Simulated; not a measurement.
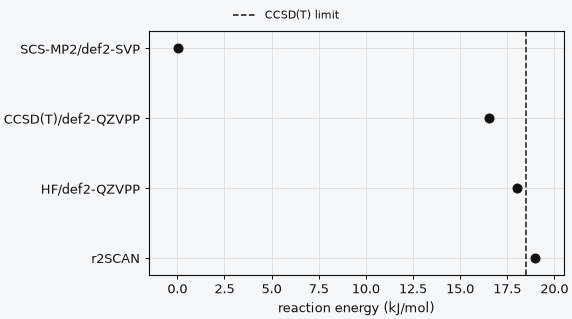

Electronic reaction energy of NaLi ([Li][Na]) + KHS ([SH][K]) → NaHS ([Na][SH]) + KLi ([Li][K]) (SMILES in brackets) at several levels (functionals in def2-TZVPP unless a basis is named), isolated molecules at PBE0-D4 triple-zeta geometries, minima by their frequencies, no zero-point or thermal terms. The line is frozen-core CCSD(T) at the basis limit (MP2 extrapolated from triple and quadruple zeta, plus CCSD(T) less MP2 in a smaller set). The distance of SCS-MP2/def2-SVP and CCSD(T)/def2-QZVPP to the limit includes basis error. The limit lies 7.1 kJ/mol from CCSD(T)/def2-TZVPP, so the line itself is uncertain by a part of that.

### Which level comes closest to the line (CCSD(T) limit), and which misses most?

Closest HF/def2-QZVPP (18.0 kJ/mol) and r2SCAN (19.0 kJ/mol), against 18.5 kJ/mol; farthest SCS-MP2/def2-SVP (0.0 kJ/mol).

### Give the values.

```
             level  kJ/mol  less CCSD(T) limit
  SCS-MP2/def2-SVP     0.0               −18.5
CCSD(T)/def2-QZVPP    16.5                −1.9
     HF/def2-QZVPP    18.0                −0.5
            r2SCAN    19.0                 0.5
     CCSD(T) limit    18.5                 0.0
```

Note: no scalar relativity up to krypton; outer-core shells are correlated without core-valence functions, which makes the correlated values less sure.
